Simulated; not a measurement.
# O_N (0) in a 54-atom cell of GaN (F-43m)

Wanted: the geometry of O_N at charge 0 in GaN (F-43m), and the states that it brings. We take a cell of 54 host atoms with 1 N taken out and 1 O put in.

Main program and level: unnamed code; plane-wave PAW DFT, r2SCAN; relaxation and single points of a defect supercell.

## (1) Set-up

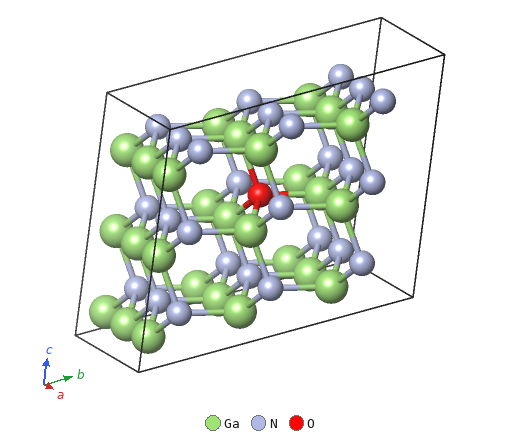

The starting structure, seen slightly off an axis (gallium green, nitrogen light blue, oxygen red).

The cell holds 54 atoms: 27 Ga, 26 N and 1 O. Cell: a = 9.542 Å, b = 9.542 Å, c = 9.542 Å, α = 60.0°, β = 60.0°, γ = 60.0°. It derives from GaN (space group F-43m). Nearest the centre at fractional (0.417, 0.417, 0.417): O28 at 0.00 Å, Ga29 at 1.95 Å, Ga45 at 1.95 Å, Ga33 at 1.95 Å, Ga27 at 1.95 Å, N46 at 3.18 Å, N34 at 3.18 Å, N16 at 3.18 Å.

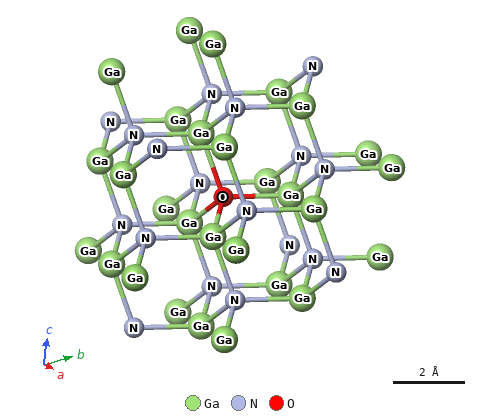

The atoms within 5 Å of the centre.

As a file:

```xyz
54
Lattice="0.0000 6.7473 6.7473 6.7473 0.0000 6.7473 6.7473 6.7473 0.0000" Properties=species:S:1:pos:R:3 pbc="T T T"
Ga    0.0000    0.0000    0.0000
N     1.1245    1.1245    1.1245
Ga    2.2491    2.2491    0.0000
N     3.3736    3.3736    1.1245
Ga    4.4982    4.4982    0.0000
N     5.6227    5.6227    1.1245
Ga    2.2491    0.0000    2.2491
N     3.3736    1.1245    3.3736
Ga    4.4982    2.2491    2.2491
N     5.6227    3.3736    3.3736
Ga    6.7473    4.4982    2.2491
N     7.8718    5.6227    3.3736
Ga    4.4982    0.0000    4.4982
N     5.6227    1.1245    5.6227
Ga    6.7473    2.2491    4.4982
N     7.8718    3.3736    5.6227
Ga    8.9964    4.4982    4.4982
N    10.1209    5.6227    5.6227
Ga    0.0000    2.2491    2.2491
N     1.1245    3.3736    3.3736
Ga    2.2491    4.4982    2.2491
N     3.3736    5.6227    3.3736
Ga    4.4982    6.7473    2.2491
N     5.6227    7.8718    3.3736
Ga    2.2491    2.2491    4.4982
N     3.3736    3.3736    5.6227
Ga    4.4982    4.4982    4.4982
O     5.6227    5.6227    5.6227
Ga    6.7473    6.7473    4.4982
N     7.8718    7.8718    5.6227
Ga    4.4982    2.2491    6.7473
N     5.6227    3.3736    7.8718
Ga    6.7473    4.4982    6.7473
N     7.8718    5.6227    7.8718
Ga    8.9964    6.7473    6.7473
N    10.1209    7.8718    7.8718
Ga    0.0000    4.4982    4.4982
N     1.1245    5.6227    5.6227
Ga    2.2491    6.7473    4.4982
N     3.3736    7.8718    5.6227
Ga    4.4982    8.9964    4.4982
N     5.6227   10.1209    5.6227
Ga    2.2491    4.4982    6.7473
N     3.3736    5.6227    7.8718
Ga    4.4982    6.7473    6.7473
N     5.6227    7.8718    7.8718
Ga    6.7473    8.9964    6.7473
N     7.8718   10.1209    7.8718
Ga    4.4982    4.4982    8.9964
N     5.6227    5.6227   10.1209
Ga    6.7473    6.7473    8.9964
N     7.8718    7.8718   10.1209
Ga    8.9964    8.9964    8.9964
N    10.1209   10.1209   10.1209
```

Screening for the image-charge correction: ε∞ = 6.00, ε0 = 10.56, computed on the host (DFPT, PBEsol, on the r2SCAN cell), and a cell off the functional's own equilibrium shifts the ionic part.

The cell's shortest repeat is 9.5 Å.

Spin is on, and the cell's moment is fixed at 1 μB.

## (2) Geometry, r2SCAN

Each atom starts 0.05 Å or so off its site in a random direction: a symmetric start keeps its symmetry, and would miss off-centre moves and Jahn–Teller distortions. Forces are taken on a 2×2×2 shifted mesh. The electron count is odd, so at least one spin is unpaired; this run locks the moment at 1 μB.

File q0_M1.relax/input.yaml:

```yaml
crystal:
  lattice:
    - [0.0, 2.24909694, 2.24909694]
    - [2.24909694, 0.0, 2.24909694]
    - [2.24909694, 2.24909694, 0.0]
  atoms:
    - { symbol: Ga, position: [0.0, 0.0, 0.0] }
    - { symbol: "N", position: [0.25, 0.25, 0.25] }
  supercell: [3, 3, 3]
  defects: [{ substitution: { at: 27, symbol: O } }]
basis:
  ecutwfc: 500
  xc_grid: 2
hamiltonian:
  xc: r2scan
  pseudopotentials: { kind: paw, paw: { folder: soft_1 } }
kpoints:
  mp_grid: { grid: [2, 2, 2], shift: [0.5, 0.5, 0.5] }
magnetization:
  spin_polarized: true
  initial_magnetization: 1
  spin_locking: { lock_magnetization: hard }
scf:
  occupations: { method: fixed }
  max_iter: 80
output:
  forces: true
  charged_corrections: { epsilon: 6.0, static_epsilon: 10.56 }
relax:
  f_tol: 0.02
  max_steps: 80
  random_displacement: { amplitude: 0.05, seed: 313 }
checkpoint:
  write: "../q0_M1.relax.run"
  compress: false
  write_wavefunctions: true
  write_every: 100000
```

Run with:

```sh
> dft run input.yaml --threads 4 --pin off --max-ram 15073MiB --backend cpu --events-out ev --progress --plain --runs-dir out
```

Numbers of over 12 decimals in the logs are rounded to 6 here.

What it wrote:

```text
[... repeated set-up lines and file paths are left out, and long positions are rounded to six places ...]
Warning: This run holds its total moment fixed (magnetization.spin_locking.lock_magnetization: hard) and mixes its density by anderson or broyden (scf.mixing.algorithm, typed or taken by auto). [...]
Engine: dft, x86_64-unknown-linux-gnu
Pseudopotentials: kind: paw
Pseudopotential: Ga, paw, valence charge 13, recommended cutoff 500 eV (meta_gga), soft_1/Ga.paw
Pseudopotential: N, paw, valence charge 5, recommended cutoff 500 eV (meta_gga), soft_1/N.paw
Pseudopotential: O, paw, valence charge 6, recommended cutoff 500 eV (meta_gga), soft_1/O.paw
Functional definition: r2SCAN
  parameter k0 = 0.174
  parameter k1 = 0.065
  parameter a1 = 4.9479
  exchange = r2scan_x(k0 = k0, k1 = k1, a1 = a1)
  correlation = r2scan_c
Crystal: 54 atoms, lattice volume = 614.353 Å³
Basis set: ecut = 500 eV, 15593 PW (Γ), exchange–correlation on 144×144×144 points (8 copies of the dense FFT grid, shifted against one another)
Bands: 298, of which v1, the nominal top of the filled ones, is band 244 counted from 1 (243 counted from 0)
Symmetry: 1 space group operations
k-points: 4 of 8 (time reversal used)
Non-local potential: Ga, projectors of the file, l = 0: 2, l = 1: 2, l = 2: 3, l = 3: 1
Non-local potential: N, projectors of the file, l = 0: 2, l = 1: 2, l = 2: 1
Non-local potential: O, projectors of the file, l = 0: 2, l = 1: 2, l = 2: 1
PAW form: soft (Blöchl's): semilocal exchange-correlation on the pseudo side does not see the compensation charge
PAW frozen core: Ga, regenerated for the run's functional (the file was generated under x = pbe(κ = 0.804, μ = 0.219515), c = pbe(β = 0.066725))
PAW frozen core: N, regenerated for the run's functional (the file was generated under x = pbe(κ = 0.804, μ = 0.219515), c = pbe(β = 0.066725))
PAW frozen core: O, regenerated for the run's functional (the file was generated under x = pbe(κ = 0.804, μ = 0.219515), c = pbe(β = 0.066725))
PAW one-centre angular grid: Ga, 590 points (default); XC on 160 Gauss nodes
PAW one-centre angular grid: N, 302 points (default); XC on 160 Gauss nodes
PAW one-centre angular grid: O, 302 points (default); XC on 160 Gauss nodes
Initial density: superposition of atomic densities (chi_scale 0.1, normalization cell, long waves kept (reshape's long-wave potential 0.17 eV rms))
Starting moments: Σ|m| = 1 μB on 54 of 54 sites
Initial wavefunctions: pseudopotential atomic-orbital guess
Functional: x = r2scan, c = r2scan; τ floored in thin density (d = 2e-4 eV/Å³)
SCF iter   1: F=—  HF=-112957.947599 eV  |F-HF|=—  |Δ(HF+E_count)|=         —  Δρ=6.05e-2 (↑5.82e-2 ↓6.05e-2)  dr2=7.73e1  dr2_τ=1.97e0  dr2_m=2.57e-2  M=1.000 μB ∫|m|=1.038 μB  β_m=1.20  ethr=3.10e-3  ⟨swp⟩=4.2  Hψ=6344  notcnv=0  defer=386
preconditioner: auto → Resta (q_TF=auto, 2.625 Å⁻¹)  ε∞=4.4  [insulator: Δε(μ)=0.587 eV  Ē_g=17.920 eV  n_scr=168 (ndim 8)  ℏωp=33.1 eV  f_vac=0.000  ε∞_Penn≈4.4]
spin=Collinear: Resta preconditioning applied to the charge; magnetization (m = ρ↑ − ρ↓) channel mixes plain (no charge-response kernel on spin).
SCF iter   2: F=—  HF=-112944.985586 eV  |F-HF|=—  |Δ(HF+E_count)|=    1.30e1  Δρ=3.72e-2 (↑3.72e-2 ↓3.67e-2)  dr2=2.64e1  dr2_τ=1.13e-1  dr2_m=1.83e-3  M=1.000 μB ∫|m|=1.075 μB  β_m=1.20  ethr=3.10e-3  ⟨swp⟩=2.0  Hψ=4522  notcnv=0  defer=404  κ⁻¹=1.0e0(r=1)
SCF iter   3: F=—  HF=-112942.438994 eV  |F-HF|=—  |Δ(HF+E_count)|=    2.55e0  Δρ=1.77e-2 (↑1.74e-2 ↓1.77e-2)  dr2=4.28e0  dr2_τ=2.49e-2  dr2_m=1.80e-3  M=1.000 μB ∫|m|=1.109 μB  β_m=1.20  ethr=3.10e-3  ⟨swp⟩=3.0  Hψ=3967  notcnv=0  defer=415  κ⁻¹=7.2e-2(r=2)
SCF iter   4: F=—  HF=-112942.350631 eV  |F-HF|=—  |Δ(HF+E_count)|=   8.84e-2  Δρ=9.74e-3 (↑9.74e-3 ↓9.50e-3)  dr2=1.29e0  dr2_τ=1.16e-2  dr2_m=3.60e-4  M=1.000 μB ∫|m|=1.109 μB  β_m=1.20  ethr=8.80e-4  ⟨swp⟩=2.0  Hψ=3602  notcnv=0  defer=417  κ⁻¹=1.1e-2(r=3)
SCF iter   5: F=—  HF=-112942.265675 eV  |F-HF|=—  |Δ(HF+E_count)|=   8.50e-2  Δρ=2.58e-3 (↑2.58e-3 ↓2.37e-3)  dr2=1.01e-1  dr2_τ=8.64e-4  dr2_m=4.29e-4  M=1.000 μB ∫|m|=1.095 μB  β_m=1.20  ethr=2.64e-4  ⟨swp⟩=2.0  Hψ=3956  notcnv=0  defer=418  κ⁻¹=5.5e-4(r=4)
SCF iter   6: F=—  HF=-112942.298621 eV  |F-HF|=—  |Δ(HF+E_count)|=   3.29e-2  Δρ=1.77e-3 (↑1.41e-3 ↓1.77e-3)  dr2=2.77e-2  dr2_τ=1.84e-4  dr2_m=3.40e-4  M=1.000 μB ∫|m|=1.105 μB  β_m=1.20  ethr=2.07e-5  ⟨swp⟩=2.6  Hψ=3961  notcnv=0  defer=420  κ⁻¹=2.1e-4(r=5)
SCF iter   7: F=—  HF=-112942.312250 eV  |F-HF|=—  |Δ(HF+E_count)|=   1.36e-2  Δρ=1.10e-3 (↑1.10e-3 ↓1.00e-3)  dr2=1.25e-2  dr2_τ=7.02e-5  dr2_m=2.35e-5  M=1.000 μB ∫|m|=1.101 μB  β_m=1.20  ethr=5.69e-6  ⟨swp⟩=2.0  Hψ=2009  notcnv=0  defer=420  κ⁻¹=7.5e-5(r=6)
SCF iter   8: F=—  HF=-112942.318386 eV  |F-HF|=—  |Δ(HF+E_count)|=   6.14e-3  Δρ=1.86e-4 (↑1.86e-4 ↓1.61e-4)  dr2=6.05e-4  dr2_τ=9.93e-6  dr2_m=1.83e-5  M=1.000 μB ∫|m|=1.099 μB  β_m=1.20  ethr=2.57e-6  ⟨swp⟩=2.1  Hψ=3951  notcnv=0  defer=420  κ⁻¹=8.5e-6(r=7)
SCF iter   9: F=—  HF=-112942.318438 eV  |F-HF|=—  |Δ(HF+E_count)|=   5.26e-5  Δρ=1.10e-4 (↑1.07e-4 ↓1.10e-4)  dr2=1.73e-4  dr2_τ=1.32e-6  dr2_m=7.56e-7  M=1.000 μB ∫|m|=1.100 μB  β_m=1.20  ethr=1.24e-7  ⟨swp⟩=2.0  Hψ=4332  notcnv=0  defer=407  κ⁻¹=1.6e-6(r=8)
SCF iter  10: F=—  HF=-112942.318728 eV  |F-HF|=—  |Δ(HF+E_count)|=   2.89e-4  Δρ=5.03e-5 (↑5.03e-5 ↓4.51e-5)  dr2=2.39e-5  dr2_τ=2.88e-7  dr2_m=4.44e-7  M=1.000 μB ∫|m|=1.100 μB  β_m=1.20  ethr=3.55e-8  ⟨swp⟩=2.0  Hψ=3938  notcnv=0  defer=411  κ⁻¹=1.4e-6(r=8)
SCF iter  11: F=—  HF=-112942.318803 eV  |F-HF|=—  |Δ(HF+E_count)|=   7.52e-5  Δρ=2.71e-5 (↑2.52e-5 ↓2.71e-5)  dr2=6.07e-6  dr2_τ=5.98e-8  dr2_m=2.19e-8  M=1.000 μB ∫|m|=1.100 μB  β_m=1.20  ethr=2.05e-9  ⟨swp⟩=4.0  Hψ=6806  notcnv=0  κ⁻¹=8.9e-7(r=8)
SCF iter  12: F=-112942.318819 eV  HF=-112942.318814 eV  |F-HF|=4.43e-6  |Δ(HF+E_count)|=   1.16e-5  Δρ=1.68e-5 (↑1.68e-5 ↓1.56e-5)  dr2=2.65e-6  dr2_τ=2.42e-8  dr2_m=9.75e-9  M=1.000 μB ∫|m|=1.100 μB  ethr=1.25e-9  ⟨swp⟩=3.0  Hψ=5832  notcnv=0
SCF 1 converged in 12 iterations: F = -112942.318819 eV  dr2 = 2.65e-6
  greatest PAW one-centre occupation: 0.995 electrons in one spin orbital (limit 2), on the Ga atom at site 32 (counted from 0), in its partial waves of l = 2
relax step   1: F+E_penalty+E_count = -112942.31881880 eV  Δ(F+E_penalty+E_count) = +0.000e0 eV  max|allowed force component| = 1.952e0 eV/Å  Δτ_max = 0.0000 Å  (12 SCF iters, dr2 threshold 1.00e-5 eV, accepted)
[... the SCF cycles and remarks between the steps are left out from here to the last step ...]
relax step   2: F+E_penalty+E_count = -112943.37418751 eV  Δ(F+E_penalty+E_count) = -1.055e0 eV  max|allowed force component| = 1.036e0 eV/Å  Δτ_max = 0.0597 Å  (8 SCF iters, dr2 threshold 1.00e-4 eV, accepted)
relax step   3: F+E_penalty+E_count = -112943.72376197 eV  Δ(F+E_penalty+E_count) = -3.496e-1 eV  max|allowed force component| = 3.334e-2 eV/Å  Δτ_max = 0.0491 Å  (8 SCF iters, dr2 threshold 6.71e-5 eV, accepted)
relax step   4: F+E_penalty+E_count = -112943.72376479 eV  Δ(F+E_penalty+E_count) = -2.818e-6 eV  max|allowed force component| = 3.242e-2 eV/Å  Δτ_max = 0.0000 Å  (5 SCF iters, accepted)
SCF iter   1: F=—  HF=-112943.723928 eV  |F-HF|=—  |Δ(HF+E_count)|=         —  Δρ=2.22e-4 (↑2.05e-4 ↓2.22e-4)  dr2=3.97e-4  dr2_τ=2.98e-4  dr2_m=1.95e-6  M=1.000 μB ∫|m|=1.091 μB  β_m=1.20  ethr=1.15e-6  ⟨swp⟩=4.0  Hψ=5482  notcnv=0  defer=420
SCF iter   2: F=—  HF=-112943.724292 eV  |F-HF|=—  |Δ(HF+E_count)|=   3.64e-4  Δρ=1.53e-4 (↑1.53e-4 ↓1.50e-4)  dr2=1.87e-4  dr2_τ=5.11e-7  dr2_m=7.36e-8  M=1.000 μB ∫|m|=1.091 μB  β_m=1.20  ethr=8.15e-8  ⟨swp⟩=2.0  Hψ=4500  notcnv=0  defer=401  κ⁻¹=1.0e0(r=1)
SCF iter   3: F=—  HF=-112943.724278 eV  |F-HF|=—  |Δ(HF+E_count)|=   1.44e-5  Δρ=8.09e-5 (↑7.78e-5 ↓8.09e-5)  dr2=5.53e-5  dr2_τ=2.50e-7  dr2_m=3.19e-8  M=1.000 μB ∫|m|=1.091 μB  β_m=1.20  ethr=3.85e-8  ⟨swp⟩=2.5  Hψ=3733  notcnv=0  defer=394  κ⁻¹=1.1e-1(r=2)
SCF iter   4: F=—  HF=-112943.724241 eV  |F-HF|=—  |Δ(HF+E_count)|=   3.73e-5  Δρ=1.50e-5 (↑1.48e-5 ↓1.50e-5)  dr2=5.47e-6  dr2_τ=2.89e-8  dr2_m=1.18e-8  M=1.000 μB ∫|m|=1.091 μB  β_m=1.20  ethr=1.14e-8  ⟨swp⟩=2.0  Hψ=3711  notcnv=0  defer=394  κ⁻¹=3.3e-3(r=3)
SCF iter   5: F=—  HF=-112943.724243 eV  |F-HF|=—  |Δ(HF+E_count)|=   2.20e-6  Δρ=9.83e-6 (↑9.83e-6 ↓8.80e-6)  dr2=2.07e-6  dr2_τ=7.20e-9  dr2_m=9.56e-9  M=1.000 μB ∫|m|=1.091 μB  β_m=1.20  ethr=1.12e-9  ⟨swp⟩=2.0  Hψ=2314  notcnv=0  defer=394  κ⁻¹=1.3e-3(r=4)
SCF iter   6: F=—  HF=-112943.724243 eV  |F-HF|=—  |Δ(HF+E_count)|=   5.31e-7  Δρ=5.00e-6 (↑4.37e-6 ↓5.00e-6)  dr2=5.04e-7  dr2_τ=2.34e-9  dr2_m=4.55e-9  M=1.000 μB ∫|m|=1.091 μB  β_m=1.20  ethr=4.25e-10  ⟨swp⟩=2.0  Hψ=2624  notcnv=0  defer=394  κ⁻¹=4.7e-4(r=5)
SCF iter   7: F=—  HF=-112943.724243 eV  |F-HF|=—  |Δ(HF+E_count)|=   6.42e-8  Δρ=1.34e-6 (↑1.18e-6 ↓1.34e-6)  dr2=2.76e-8  dr2_τ=2.20e-10  dr2_m=1.61e-9  M=1.000 μB ∫|m|=1.091 μB  β_m=1.20  ethr=2.05e-11  ⟨swp⟩=1.6  Hψ=6354  notcnv=0  κ⁻¹=1.2e-4(r=6)
SCF iter   8: F=-112943.724243 eV  HF=-112943.724243 eV  |F-HF|=4.32e-8  |Δ(HF+E_count)|=   2.94e-8  Δρ=9.06e-7 (↑9.06e-7 ↓8.59e-7)  dr2=1.08e-8  dr2_τ=7.50e-11  dr2_m=3.53e-11  M=1.000 μB ∫|m|=1.091 μB  ethr=5.68e-12  ⟨swp⟩=2.5  Hψ=4405  notcnv=0
SCF 5 converged in 8 iterations: F = -112943.724243 eV  dr2 = 1.08e-8
relax step   5: F+E_penalty+E_count = -112943.72424344 eV  Δ(F+E_penalty+E_count) = -4.786e-4 eV  max|allowed force component| = 2.980e-3 eV/Å  Δτ_max = 0.0028 Å  (8 SCF iters, accepted)
NSCF: frozen V_eff on 4 k-points
the band table was solved once a step of the walk had ended and its energy, with any forces and stress, was formed, with the checks that follow a solve (9279 applications of the Hamiltonian). They found nothing against the state; [...]
iter 1 solved again at ethr=2.23e-12 eV; its pass at ethr=3.10e-3 eV (dr2=1.09e-8 eV) is discarded
SCF iter   1: F=—  HF=-112943.724243 eV  |F-HF|=—  |Δ(HF+E_count)|=         —  Δρ=9.07e-7 (↑9.07e-7 ↓8.59e-7)  dr2=1.09e-8  dr2_τ=7.51e-11  dr2_m=3.49e-11  M=1.000 μB ∫|m|=1.091 μB  β_m=1.20  ethr=2.23e-12  ⟨swp⟩=2.5  Hψ=8295  notcnv=0
SCF iter   2: F=-112943.724243 eV  HF=-112943.724243 eV  |F-HF|=2.33e-8  |Δ(HF+E_count)|=   2.31e-8  Δρ=7.13e-7 (↑7.04e-7 ↓7.13e-7)  dr2=7.07e-9  dr2_τ=4.26e-11  dr2_m=2.12e-12  M=1.000 μB ∫|m|=1.091 μB  ethr=2.23e-12  ⟨swp⟩=2.0  Hψ=4364  notcnv=0
SCF 6 converged in 2 iterations: F = -112943.724243 eV  dr2 = 7.07e-9
NSCF: frozen V_eff on 4 k-points
the band table was solved once a step of the walk had ended and its energy, with any forces and stress, was formed, with the checks that follow a solve (7153 applications of the Hamiltonian). They found nothing against the state; [...]
SCF converged after 2 iterations
Stability not checked: this state was not tested for a lower state beside it, because the mixer in use, unlike msr1, does not test its closes by its own steps (another_mixer; see scf.mixing.algorithm and scf.lower_state_search)
Magnetization: 1.0000 μB (244.0000 up, 243.0000 down)
Absolute magnetization: 1.0541 μB (∫|ρ↑−ρ↓|, with the PAW one-centre terms)
Spin contamination: 0.0005 ħ² per cell (⟨S²⟩ above its minimum at these occupations)
Per-site moments (μB) at R_I (Å): [(0.00121503, 0.802724), (0.011698, 0.803031), (0.00327886, 0.802912), [... 51 left out ...]
Free energy (F): -112943.724243 eV
Harris-Foulkes:  -112943.724243 eV  (|F-HF|=2.33e-8)
Internal energy: -112943.724243 eV  (E = F + TS)
E sigma→0 (E₀):  -112943.724243 eV
Fermi energy:    12.538304 (↑ 12.964230, ↓ 9.350416) eV
--- Per-component energies (eV) ---
  E_band       = -422.647450
  E_kinetic    = 6538.115161
  E_local      = -38270.036083  (includes V_loc(G=0)·N_el)
  E_nonlocal   = -1416.337989
  E_hartree    = 24271.622724
  E_xc         = -3142.321247
  E_vxc        = -3803.013971  (∫ρ·V_xc dr)
  E_paw        = -57848.774100  (= ΣΔE_a)
  E_vpaw       = -12222.912885  (= ΣTr[D̂ρ^β])
  E_aug_tail   = 0.000696  (compensation charges beyond the density's cutoff)
  E_vtau       = 208.292463  (kinetic-family band-sum trace: ∫τ·v_τ [+ j·A + Jᵃ·Aᵃ] dr)
  E_ewald      = -43057.560016
  E_core_change = -18.433390  (= ΣΔE_core)
  E_smearing   = -0.000000  (= −TS)
  E_closure    = 0.000000  (closes the sum)
  Σ components = -112943.724243   (vs F -112943.724243, Δ=0.00e0)
--- Forces (eV/Å), atoms counted from 1 ---
  atom   1  Ga     0.00011803     0.00049710     0.00058796
  atom   2  N     -0.00048915     0.00002665    -0.00078337
  [... 9 atoms left out ...]
  atom  12  N     -0.00011341    -0.00129959     0.00040136
  [... 3 atoms left out ...]
  atom  16  N     -0.00091349     0.00141914    -0.00184741
  [... 10 atoms left out ...]
  atom  27  Ga    -0.00084058    -0.00228075    -0.00203516
  atom  28  O     -0.00087171    -0.00255992    -0.00198300
  atom  29  Ga     0.00143623     0.00079524    -0.00071242
  atom  30  N      0.00058121     0.00015719     0.00068333
  [... 2 atoms left out ...]
  atom  33  Ga     0.00156785    -0.00174922    -0.00076149
  atom  34  N     -0.00105820     0.00011993    -0.00078554
  [... 10 atoms left out ...]
  atom  45  Ga    -0.00048987     0.00052323    -0.00081197
  atom  46  N     -0.00011338    -0.00074782    -0.00008448
  [... 8 atoms left out ...]
  max |Σ_I F_I| component: 4.19e-3 eV/Å
--- Band table (eV; the first three rows and the last of 8) ---
  k-point 0 ↑: bands = ["-10.8081", "-7.2351", "-6.7868", "-6.6179", [... 290 left out ...] "18.7842", "18.9359", "20.0170", "20.0171"]
  k-point 1 ↑: bands = ["-10.8078", "-7.0585", "-6.9061", "-6.7605", [... 290 left out ...] "18.4490", "19.1041", "19.2734", "19.5972"]
  [... further k-points left out ...]
--- Relaxed structure (5 steps of the walk, 5 accepted, 0 SCFs on fresh bases) ---
  F+E_penalty+E_count = -112943.72424344 eV   max|allowed force component| = 2.980e-3 eV/Å
  atoms:
    - { symbol: Ga, position: [-1.3750576018806362e-5, 5.1087223365802045e-5, -0.000723] }
    - { symbol: N, position: [0.083435, 0.083507, 0.082726] }
    [... 9 atoms left out ...]
    - { symbol: N, position: [0.083288, 0.417106, 0.748842] }
    [... 3 atoms left out ...]
    - { symbol: N, position: [0.083309, 0.749630, 0.416319] }
    [... 10 atoms left out ...]
    - { symbol: Ga, position: [0.330724, 0.330745, 0.330003] }
    - { symbol: O, position: [0.416906, 0.416904, 0.416150] }
    - { symbol: Ga, position: [0.330688, 0.330726, 0.674313] }
    - { symbol: N, position: [0.417147, 0.417191, 0.748762] }
    [... 2 atoms left out ...]
    - { symbol: Ga, position: [0.330724, 0.675073, 0.329965] }
    - { symbol: N, position: [0.417155, 0.749535, 0.416443] }
    [... 10 atoms left out ...]
    - { symbol: Ga, position: [0.675060, 0.330753, 0.329957] }
    - { symbol: N, position: [0.749481, 0.417205, 0.416452] }
    [... 8 atoms left out ...]
```

It took 7.3 min on 4 threads of Intel Xeon Platinum 8375C at 2.90GHz (Ice Lake), shared host; peak memory 6.2 GiB; 27 min of CPU time.

(Continued in part 2 of 2.)

[Logs are printed without paths, hosts, clocks, repeated set-up lines and the standing remarks that a program may print on its own settings, such as how far it seeks lower states.]

[Hosts, paths, dates, database ids (printed as entryN), source tags and the programs' standing remarks are cut or masked in the printed files.]

[A defect's name tells the site on which it was built; relaxed atoms can leave that site.]

[For some hosts the program warned that the k-mesh of the response run may be too coarse for force constants and the static dielectric constant; such warnings are not shown here.]
